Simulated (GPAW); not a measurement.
# Band structure of ZrSe₂

A single layer of ZrSe₂ with a hexagonal cell, 3.1 Å from its lowest to its highest nuclei, a = 3.711 Å in the plane. These bands were taken from an LDA calculation by GPAW (a plane-wave cutoff of 450 eV). Dots are the computed points. Zero is the top of the valence band.

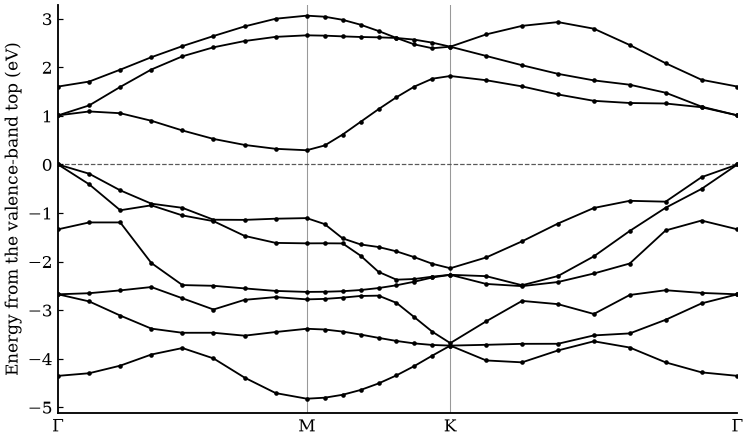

## Read from the plot

1. Where on the path does the valence band peak?
2. Where is the bottom of the conduction band?
3. Is the gap on this path direct, and how large is it?

## Answers

1. At Γ.
2. At M.
3. Indirect, 0.29 eV; the smallest vertical gap is 1.01 eV.

LDA as a rule gives too small a gap, so the measured one is probably larger. Spin–orbit coupling isn't included.

Measured cost of this study's runs, whether or not they are used above (GPAW, LDA, ZrSe2, 3 atoms, cutoff 450 eV), all on 4 MPI ranks of Arm Neoverse V1, shared host:

| run | k-mesh | wall time |
| --- | --- | --- |
| SCF | 9×9×1 | 7 s |
| bands | – | 10 s |

Each time is that of one step. Some steps read the files of earlier runs, which need not all be listed here.
